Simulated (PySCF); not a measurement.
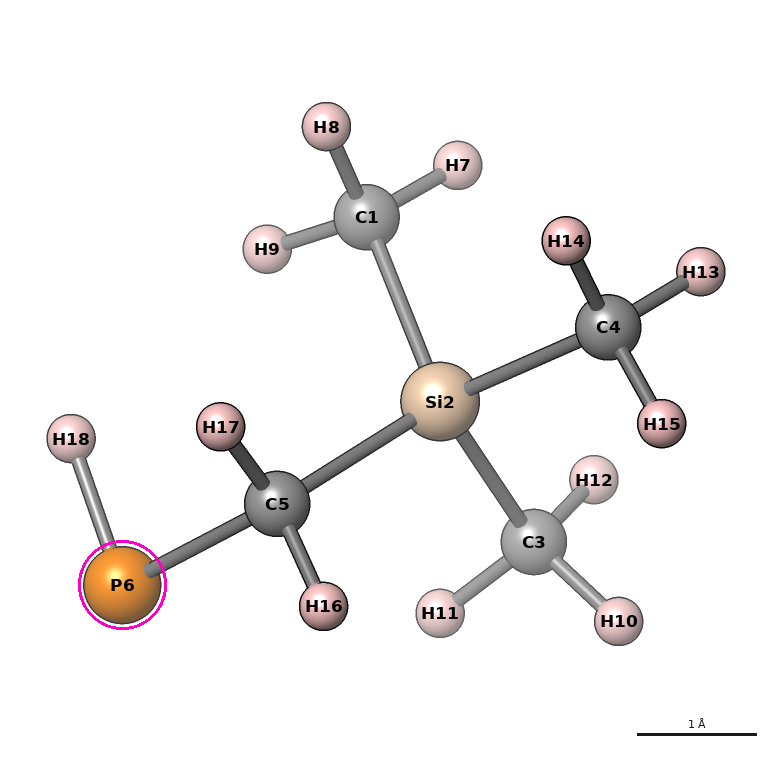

Orthographic view. Depth is shown by fading: the farther an atom, the more it takes the colour of the background. State: charge −1, singlet. Geometry: an end point of a reaction path computed with GFN2-xTB.

Name the neighbours of the circled atom.

Answer. The circled atom is P6; it is bonded to C5, H18.

What is the shortest path along bonds from the circled atom to H15?

Answer. P6–C5–Si2–C4–H15, 4 bonds; through space the two are 5.12 Å apart.

Of C5 and P6, which is nearer the viewer?

Answer. C5; the bond to P6 points away from the viewer, so it looks shorter than its 1.88 Å.

Timing: the PBE0/pcSseg-1 NMR shielding run behind this (18 atoms in its input) took 19 s (wall time) on one thread of Arm Neoverse V2, with a peak memory of 0.81 GiB. The host was shared with other jobs, which can slow a run.
